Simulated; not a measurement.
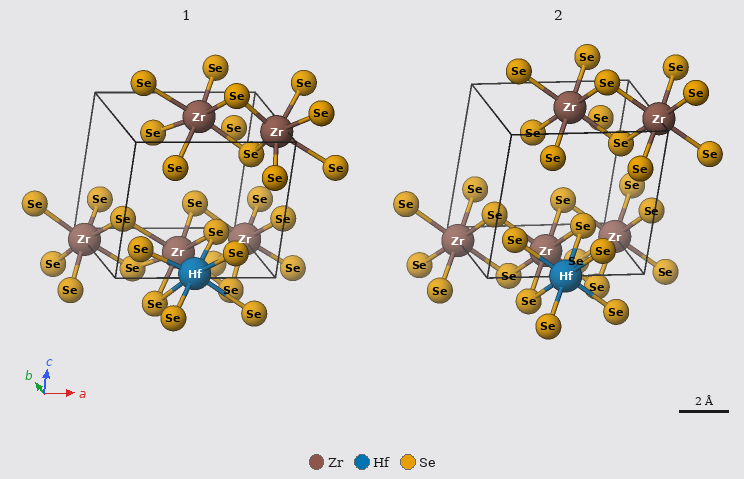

Two geometries of solid HfZr3Se8 (a generated structure, set up in P1) (coarse preliminary run), drawn at one scale. One is the start of a relaxation, the other its converged end. Style: ball-and-stick. Shown: the cell of the calculation, slightly off an axis.

The calculation used DFT PBE, scalar-relativistic, plane waves, PAW. Settings: plane-wave cutoff 420 eV; k-point mesh 2 × 2 × 2; occupations gaussian; smearing width 0.1 eV; no spin polarisation; cell and atoms relaxed; force threshold 0.025 eV/Å; at most 60 steps.

Q: Which geometry has the lower energy?

A: Structure 2 is the relaxed one. The atom that moves furthest relative to the cell is a Zr atom (0.43 Å along [3 −1 1]). By element the largest moves are Zr 0.43 Å, Se 0.39 Å, Hf 0.19 Å. The drawn cell changes as follows: a 6.697 → 6.558 Å (−2.1 %), b 7.686 → 7.647 Å (−0.5 %), c 7.846 → 8.077 Å (+2.9 %), α 119.6° → 117.9°, β 92.6° → 90.4°, γ 90.5° → 90.0°; the volume changes by +2.1 %. Near-neighbour distances that change, for instance: Se–Se 3.209 → 3.854 Å, Se–Se 3.269 → 3.860 Å, Zr–Zr 3.471 → 3.845 Å, Se–Zr 2.433 → 2.787 Å. Among the angles between lasting bonds that change: Se–Zr–Se 71.9° → 93.7°, Se–Zr–Se 156.8° → 176.7°, Se–Zr–Se 108.3° → 89.7°. The space group stays P1 (No. 1). Over 10 accepted moves (13 points after the start) the energy falls by 277 meV per atom. The largest force component goes from 3.6 to 0.023 eV/Å. The pressure goes from 5.55 to −0.01 GPa. The line search rejected the trial steps at points 7, 9 of the run. The SCF was repeated once at an unchanged geometry on a basis and grid sized afresh for the cell, which shifted the energy by 0.1 meV per atom at most.

Limits of the set-up: layers or molecules are held without a dispersion correction, so their spacing is unreliable.

Time and hardware: the PBE cell relaxation behind this (12 atoms in its input) took 68 s of wall time on 4 threads of Intel Xeon Platinum 8488C (Sapphire Rapids), with a peak memory of 1.3 GiB. Launch command: `dft run input.yaml --threads 4 --pin off --max-ram 8192MiB --backend cpu --events-out ev --progress --plain --runs-dir out`. The host was shared, and the program was a development build.
